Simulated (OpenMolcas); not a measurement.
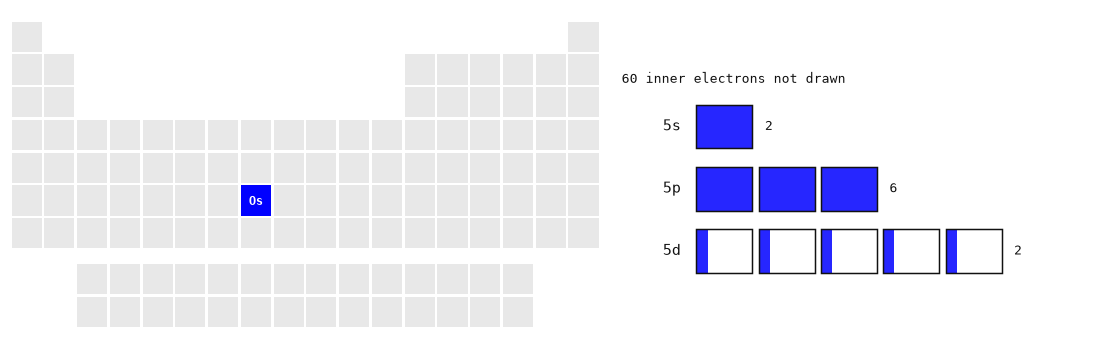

Left, the place of osmium in the periodic table; right, the outer shells of the leading configuration of the lowest level: a box for each of the 2l + 1 orbitals, shaded by the share of the shell that is filled, with the electron count at the right.

# Run report: Os⁶⁺ complex, multiconfigurational calculation

Os⁶⁺ with 6 ligands (F; tetragonal octahedron, 1.85 Å), with no charges around it. Computed at this level: state-averaged SS-CASPT2, IPEA shift 0.5, imaginary shift 0.1 hartree, closed shells 5s 5p of the metal and the valence shells of the ligands correlated, active space 2 electrons in the shell 5d, basis ANO-RCC-VDZP on the metal and ANO-RCC-VDZP on the ligands, DKH2 scalar Hamiltonian, spin-orbit coupling by RASSI with atomic mean-field integrals (OpenMolcas).

## Input file
```
&GATEWAY
Coord
7

Os 0.0 0.0 0.0
F 1.850000 0.000000 0.000000
F 0.000000 1.850000 0.000000
F -1.850000 0.000000 0.000000
F 0.000000 -1.850000 0.000000
F 0.000000 0.000000 1.912900
F 0.000000 0.000000 -1.912900
Basis=Os.ANO-RCC-VDZP,F.ANO-RCC-VDZP
Group=XYZ
NoMove
AngMom=0.0 0.0 0.0
AMFI
RICD
&SEWARD
&RASSCF
FileOrb=start.orb
Symmetry=1
Spin=3
nActEl=2 0 0
Inactive=30 34
Ras2=5 0
CIRoot=10 10 1
SDav=10
CIMx=300
Iter=150 100
PrWF=0.3
OrbListing=Nothing
MaxOrb=0
LevShft=1.0
>>> COPY $Project.JobIph JOB001
&RASSCF
FileOrb=start.orb
Symmetry=1
Spin=1
nActEl=2 0 0
Inactive=30 34
Ras2=5 0
CIRoot=15 15 1
SDav=15
CIMx=300
Iter=150 100
PrWF=0.3
OrbListing=Nothing
MaxOrb=0
LevShft=1.0
>>> COPY $Project.JobIph JOB002
&RASSI
NrOfJobIphs=2 10 15
1 2 3 4 5 6 7 8 9 10
1 2 3 4 5 6 7 8 9 10 11 12 13 14 15
IphNames
JOB001
JOB002
EJob
SpinOrbit
DIPRint=1.0
SOCoupling=1000.0
Subsets=2
Property=9
'ANGMOM' 1 'ANGMOM' 2 'ANGMOM' 3 'MLTPL  1' 1 'MLTPL  1' 2 'MLTPL  1' 3
'AMFI' 1 'AMFI' 2 'AMFI' 3
SOProperty=3
'ANGMOM' 1 'ANGMOM' 2 'ANGMOM' 3
>>> COPY JOB001 $Project.JobIph
&CASPT2
Multistate=10 1 2 3 4 5 6 7 8 9 10
NoMult
Frozen=17 19
IPEA=0.5
Imaginary=0.1
MaxIter=60
WThr=0.0 0.3 0.05
PrWF=0.5
NoMix
>>> COPY JOB002 $Project.JobIph
&CASPT2
Multistate=15 1 2 3 4 5 6 7 8 9 10 11 12 13 14 15
NoMult
Frozen=17 19
IPEA=0.5
Imaginary=0.1
MaxIter=60
WThr=0.0 0.3 0.05
PrWF=0.5
NoMix
```

The file start.orb holds starting orbitals from an earlier step. A driver script formed the levels outside the program, from RASSI's spin-orbit matrix and the CASPT2 energies (for multi-state variants, the effective Hamiltonian), averaged over the components of each term or state. The log and the time are those of the CASPT2 step.

Hardware: 1 thread of Arm Neoverse V1, 24 GiB of memory available, shared host.

Command:
```bash
OMP_NUM_THREADS=1 MOLCAS_MEM=2457 MOLCAS_PROJECT=a pymolcas a.inp > a.log  # once for each step of the input, in one work folder
```

## Log (extracts)
```
--- CASPT2 ---
Orbital specifications:
      -----------------------

      Symmetry species                           1   2
                                                ag  au
      Frozen orbitals                           17  19
      Inactive orbitals                         13  15
      Active orbitals                            5   0
      Secondary orbitals                        43  40
      Deleted orbitals                           0   0
      Number of basis functions                 78  74
Type of calculation                        SS-CASPT2
      Fock operator                              state-specific
      IPEA shift                                 0.50
      Real shift                                 0.00
      Imaginary shift                            0.10
      The input orbitals will be transformed to quasi-canonical
Reference energy:      -17834.8247489779
      E2 (Non-variational):      -1.7406864240
      Shift correction:          -0.0020237980
      E2 (Variational):          -1.7427102221
      Total energy:          -17836.5674592000
      Residual norm:              0.0000008627
      Reference weight:           0.66457
      Contributions to the CASPT2 correlation energy
      Active & Virtual Only:         -0.0023163413
      One Inactive Excited:          -0.1194385601
      Two Inactive Excited:          -1.6189315226
Reference energy:      -17834.8186481578
      E2 (Non-variational):      -1.7420009067
      Shift correction:          -0.0020431287
      E2 (Variational):          -1.7440440353
      Total energy:          -17836.5626921931
      Residual norm:              0.0000001001
      Reference weight:           0.66385
      Contributions to the CASPT2 correlation energy
      Active & Virtual Only:         -0.0024681946
      One Inactive Excited:          -0.1202169702
      Two Inactive Excited:          -1.6193157419
::    CASPT2 Root  1     Total energy: -17836.56745920
::    CASPT2 Root  2     Total energy: -17836.56269219
::    CASPT2 Root  3     Total energy: -17836.56269216
::    CASPT2 Root  4     Total energy: -17836.39059414
::    CASPT2 Root  5     Total energy: -17836.38424453
::    CASPT2 Root  6     Total energy: -17836.38424467
::    CASPT2 Root  7     Total energy: -17836.36042047
::    CASPT2 Root  8     Total energy: -17836.36042062
::    CASPT2 Root  9     Total energy: -17836.34287967
::    CASPT2 Root 10     Total energy: -17836.19990584
--- CASPT2 ---
Orbital specifications:
      -----------------------

      Symmetry species                           1   2
                                                ag  au
      Frozen orbitals                           17  19
      Inactive orbitals                         13  15
      Active orbitals                            5   0
      Secondary orbitals                        43  40
      Deleted orbitals                           0   0
      Number of basis functions                 78  74
Type of calculation                        SS-CASPT2
      Fock operator                              state-specific
      IPEA shift                                 0.50
      Real shift                                 0.00
      Imaginary shift                            0.10
      The input orbitals will be transformed to quasi-canonical
Reference energy:      -17834.7875637243
      E2 (Non-variational):      -1.7531028706
      Shift correction:          -0.0021166561
      E2 (Variational):          -1.7552195268
      Total energy:          -17836.5427832510
      Residual norm:              0.0000000936
      Reference weight:           0.66055
      Contributions to the CASPT2 correlation energy
      Active & Virtual Only:         -0.0043539238
      One Inactive Excited:          -0.1215438255
      Two Inactive Excited:          -1.6272051214
Reference energy:      -17834.7810341675
      E2 (Non-variational):      -1.7530970052
      Shift correction:          -0.0020885496
      E2 (Variational):          -1.7551855547
      Total energy:          -17836.5362197222
      Residual norm:              0.0000000964
      Reference weight:           0.66111
      Contributions to the CASPT2 correlation energy
      Active & Virtual Only:         -0.0044509478
      One Inactive Excited:          -0.1222184545
      Two Inactive Excited:          -1.6264276028
::    CASPT2 Root  1     Total energy: -17836.54278325
::    CASPT2 Root  2     Total energy: -17836.53621972
::    CASPT2 Root  3     Total energy: -17836.53621977
::    CASPT2 Root  4     Total energy: -17836.54463677
::    CASPT2 Root  5     Total energy: -17836.53827375
::    CASPT2 Root  6     Total energy: -17836.49649887
::    CASPT2 Root  7     Total energy: -17836.36844268
::    CASPT2 Root  8     Total energy: -17836.36352602
::    CASPT2 Root  9     Total energy: -17836.36352582
::    CASPT2 Root 10     Total energy: -17836.34804234
::    CASPT2 Root 11     Total energy: -17836.34804229
::    CASPT2 Root 12     Total energy: -17836.33308683
::    CASPT2 Root 13     Total energy: -17836.18527402
::    CASPT2 Root 14     Total energy: -17836.18055329
::    CASPT2 Root 15     Total energy: -17836.13439847
```

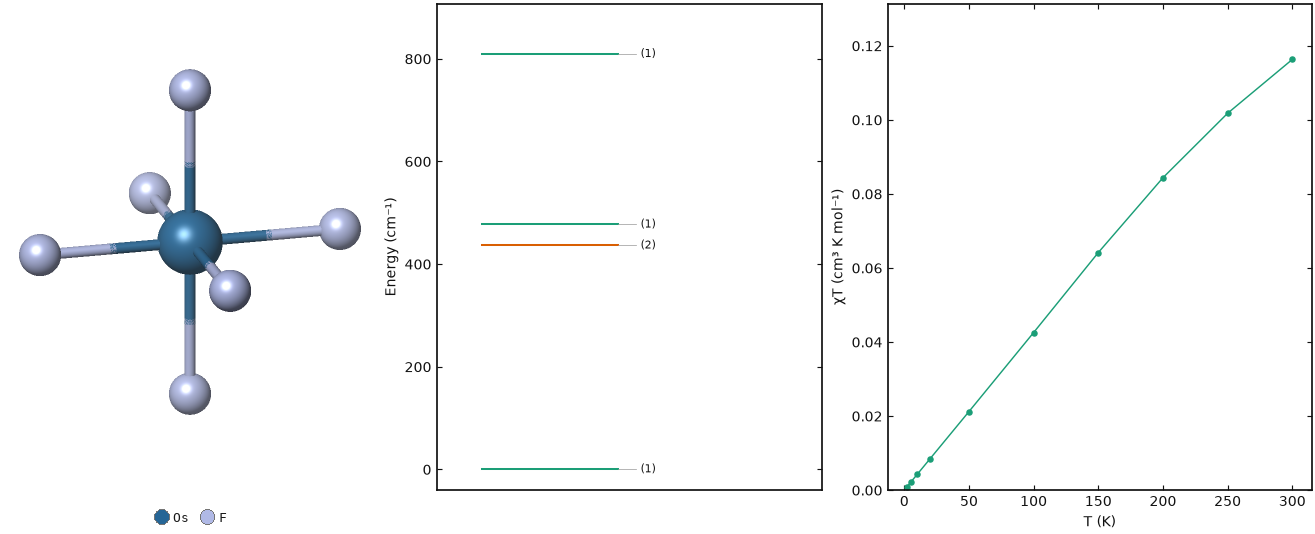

Os⁶⁺ (5d²) with 6 ligands, F⁻, at 1.85 Å (arrangement: tetragonal octahedron, D4h), axial distortion 1.034, and its levels and susceptibility. Labels give the representation in O, Td, D4 or D3 as the site allows (double group for half-integer spin) where it could be assigned and, in brackets, the degeneracy; spin-free states, where drawn, share the zero of the spin-orbit levels. Powder susceptibility by Van Vleck's formula. The ground level is non-degenerate, 90 % from states of spin multiplicity 3. The next level lies at 436 cm⁻¹. χT is close to 0 cm³ K mol⁻¹ at 2 K and 0.116 at 300 K, an effective moment of 0.96 μB.

## Results in brief

- outcome: converged
- energy of the lowest spin-free term: −17836.56746 hartree
- energy of the lowest spin-orbit level: −17836.58441 hartree
- CASPT2 correlation energy: −1.7427 hartree
- largest spread among components of a term: 0.0 cm⁻¹
- lowest reference weight: 0.636
- wall time: 78 s
- peak memory: 0.6 GiB

## Remarks

To bear in mind: covalent bonds, ligand orbitals missing from the active space; distances are set from ionic radii, not optimised.
